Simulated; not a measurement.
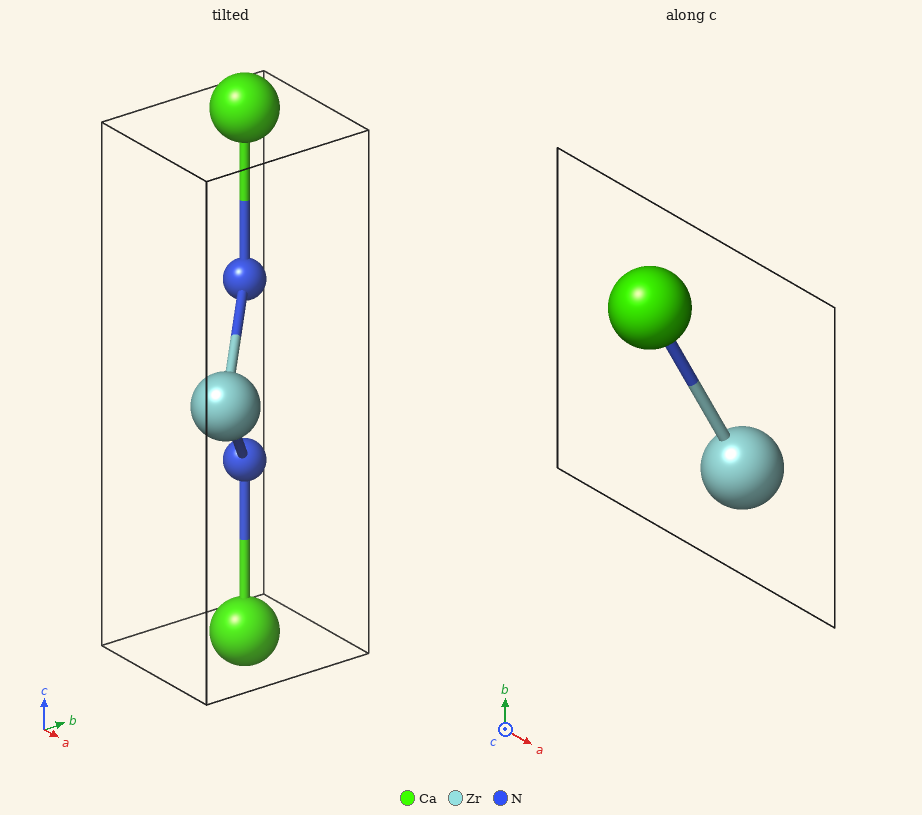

This ball-and-stick model is shown slightly off an axis and along the c axis. The box is the conventional unit cell; atoms on or close to its faces, edges and corners are drawn wherever they repeat. Cell: a = 3.37 Å, b = 3.37 Å, c = 6.76 Å, α = 90.00°, β = 90.00°, γ = 120.00°.

Provenance: a random cell made by a generator, so it need not be a real form of the compound. Earlier steps of the study may have refined or changed the cell and positions. A calculation with the program used it as input.

Question: Characterise what is shown.

Answer: The formula is CaZrN2. Its lattice is primitive hexagonal, its space group P-6m2 (No. 187). The cell has 4 atoms, namely 1 Ca, 1 Zr, 2 N. Ca is coordinated by two N in a linear arrangement at about 2.2 Å. About every Zr there are six N at about 2.3 Å. N is linked to three Zr and one Ca in a distorted tetrahedral arrangement (about 2.3 Å to Zr, 2.2 Å to Ca). Not all metal-metal contacts are counted. With all bonds counted the structure is a three-dimensional framework. Leaving out the bonds to Ca, what remains is ZrN2 layers parallel to (001).

Computational set-up: DFT PBE, scalar-relativistic, plane waves, PAW, an energy cutoff of 420 eV, an 18×18×8 sampling of the Brillouin zone, Gaussian smearing of 0.1 eV, no spin polarisation.

Question: What is the electronic character?

Answer: A metal: bands cross the Fermi level.

Question: What charge does Bader's analysis assign to each element?

Answer: Ca +0.97 e; Zr +2.20 e; N -1.59 e.

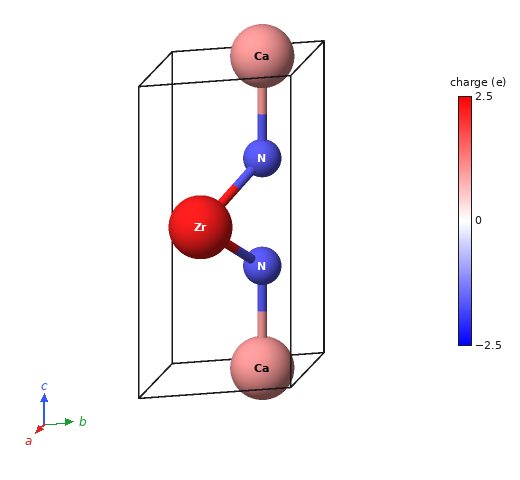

The atoms coloured by those charges. The run's cell of 4 atoms is drawn.

Question: Can this geometry be taken as optimised?

Answer: Yes. All forces vanish to within 0.01 eV/Å. The pressure is 0.0 GPa, close to zero.

The PBE single point behind this (4 atoms in its input) took 71 s (wall time) on one thread of Intel Xeon Platinum 8488C (Sapphire Rapids), with a peak memory of 0.68 GiB. Launch command: `dft run input.yaml --threads 1 --pin off --max-ram 2560MiB --backend cpu --events-out ev --progress --plain --runs-dir out`. The host was shared, so the time is rough. The program was a development build.
